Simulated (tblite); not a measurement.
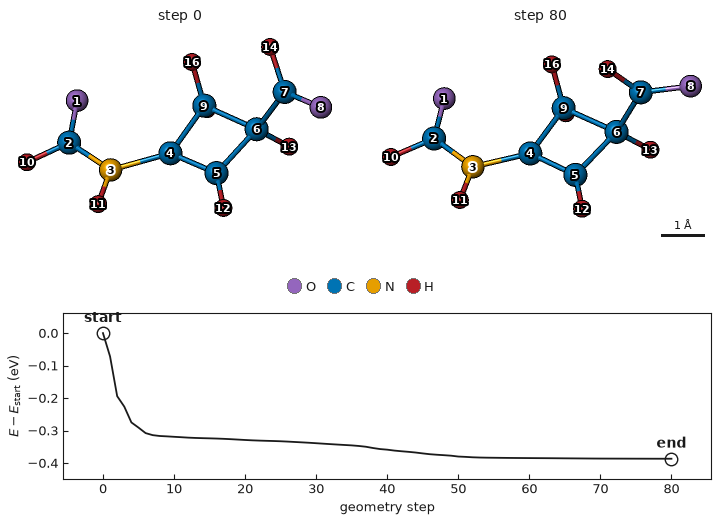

First and last geometry of a relaxation of C$_{6}$H$_{7}$NO$_{2}$, with the history of the run. Style: ball-and-stick. Shown from a free direction.

Method: GFN2-xTB geometry optimisation, gas phase in tblite 0.8.0. 

Question: What do the curves and the structures tell?

Answer: It converged. The energy falls by 0.387 eV in 80 geometry steps. An H atom moves most after the best rigid fit: 0.90 Å. Largest moves by element: H 0.90 Å, O 0.84 Å, C 0.15 Å, N 0.09 Å. Some distances before and after: C–N 1.455 → 1.380 Å, C–C 1.550 → 1.495 Å, C–O 1.236 → 1.201 Å, C–C 1.534 → 1.500 Å. Among the angles between lasting bonds that change: C–C–C 118.7° → 114.8°, C–C–H 112.2° → 115.7°, O–C–H 118.8° → 121.4°. Among other motions, torsion angles change about C–C by about 50°.

The GFN2-xTB geometry optimisation behind this (16 atoms in its input) took 0.36 s on one thread of Intel Xeon 6975P-C, with a peak memory of 0.18 GiB. The host was shared with other jobs.
